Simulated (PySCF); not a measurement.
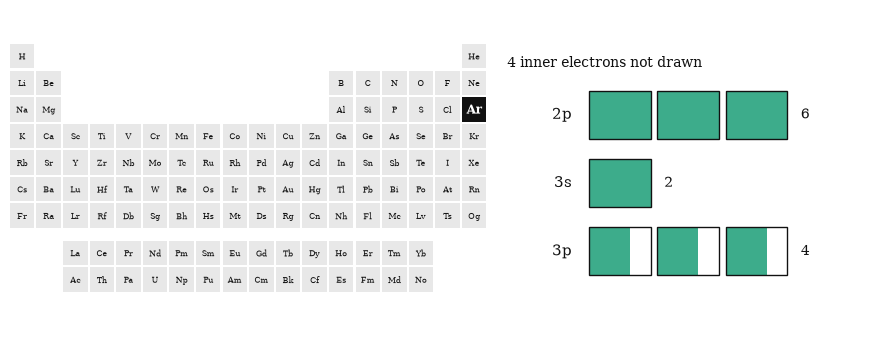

Left, the place of argon in the periodic table; right, the outer shells of the nominal configuration: a box for each of the 2l + 1 orbitals, shaded by the share of the shell that is filled, with the electron count at the right.

# Atomic calculation, with input and output: Ar²⁺

Ar²⁺, configuration 1s2 2s2 2p6 3s2 3p4, multiplicity 3. Computed at this level: unrestricted CCSD(T), cc-pVTZ-DK, spin-free X2C-1e, Gaussian nucleus (PySCF).

## What the run reported

- outcome: converged
- total energy: −527.276571 hartree
- CCSD correlation: −0.154997 hartree
- (T) correction: −0.003850 hartree
- CCSD energy: −527.272721 hartree
- T1 diagnostic: 0.007
- hardware: 1 thread of Arm Neoverse N1, 40 GiB of memory available, shared host
- wall time: 0.58 s

## What is odd here

The input is odd on purpose: too few SCF iterations. The program ran to the end. Its numbers are those of this setting; this run alone doesn't show how far the oddity moves them.

## The input
```python
from pyscf import gto, scf, dft, mp, cc
import basis_set_exchange as bse
mol = gto.M(atom="Ar 0 0 0", charge=2, spin=2, symmetry="D2h",
            basis=gto.basis.parse(bse.get_basis("cc-pVTZ-DK", elements=["Ar"], fmt="nwchem", header=False)),
            nucmod="G")
mf = scf.UHF(mol).sfx2c1e()
mf.irrep_nelec = {'Ag': (3, 3), 'B1u': (2, 1), 'B2u': (2, 2), 'B3u': (2, 1)}
mf.kernel()
mycc = cc.CCSD(mf, frozen=5).run()
mycc.ccsd_t()
```

The script is an equivalent of what the driver set up; the driver computed the properties (radii, ⟨L²⟩, response) afterwards. It also set what the script leaves out: max_cycle = 8, guess = minao. It held the occupations shell by shell, which the script's counts by irreducible representation don't always enforce.

The run was one of a batch that the task file lists, launched with:
```bash
OMP_NUM_THREADS=1 python <driver script> TASK.json OUT
```

## Log (extracts)
```
CC2 = 0
CCSD nocc = (np.int64(4), np.int64(2)), nmo = (29, 29)
frozen orbitals [[0, 1, 2, 3, 4], [0, 1, 2, 3, 4]]
max_cycle = 100
direct = 0
conv_tol = 1e-08
conv_tol_normt = 1e-06
diis_space = 8
diis_start_cycle = 0
Init t2, MP2 energy = -0.129958076555605
Init E_corr(UCCSD) = -0.129958076580662
cycle = 1  E_corr(UCCSD) = -0.149275810454586  dE = -0.0193177339  norm(t1,t2) = 0.0376052
cycle = 2  E_corr(UCCSD) = -0.15330767184484  dE = -0.00403186139  norm(t1,t2) = 0.0118133
cycle = 3  E_corr(UCCSD) = -0.155047070289127  dE = -0.00173939844  norm(t1,t2) = 0.00451084
cycle = 4  E_corr(UCCSD) = -0.154994709502609  dE = 5.23607865e-05  norm(t1,t2) = 0.000472571
cycle = 5  E_corr(UCCSD) = -0.154996799515666  dE = -2.09001306e-06  norm(t1,t2) = 5.94618e-05
cycle = 6  E_corr(UCCSD) = -0.154996767072715  dE = 3.2442951e-08  norm(t1,t2) = 8.77652e-06
cycle = 7  E_corr(UCCSD) = -0.154996912789814  dE = -1.45717099e-07  norm(t1,t2) = 1.15405e-06
cycle = 8  E_corr(UCCSD) = -0.154996874544328  dE = 3.82454863e-08  norm(t1,t2) = 2.48769e-07
cycle = 9  E_corr(UCCSD) = -0.154996877024204  dE = -2.4798763e-09  norm(t1,t2) = 4.52208e-08
UCCSD converged
E(UCCSD) = -527.2727205626452  E_corr = -0.1549968770242044
UCCSD(T) correction = -0.00385034441509753
```
